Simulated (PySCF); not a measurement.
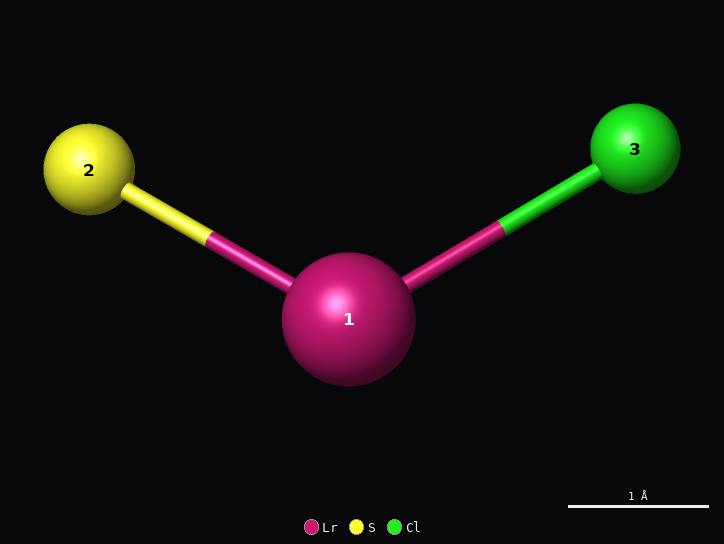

Orthographic view with a scale bar. The species is neutral and a spin singlet. The computed structure is the end point of a PBE0/RSC97/def2-SVP with core potentials optimisation.

Give an XYZ file in the frame of the picture: x to the right, y up, z towards the viewer, origin at the mean of the atomic positions.

```xyz
3
LrSCl
Lr  -0.06  -0.77   0.42
S   -1.92   0.31  -0.39
Cl   1.99   0.46  -0.03
```

The search tried a few shapes and spins; others may lie lower.

Timing: the calculation behind this (3 atoms in its input) took 88 s (wall time) on 2 threads of AMD EPYC 7R43 (Zen 3). The host was shared with other jobs, which can slow a run.
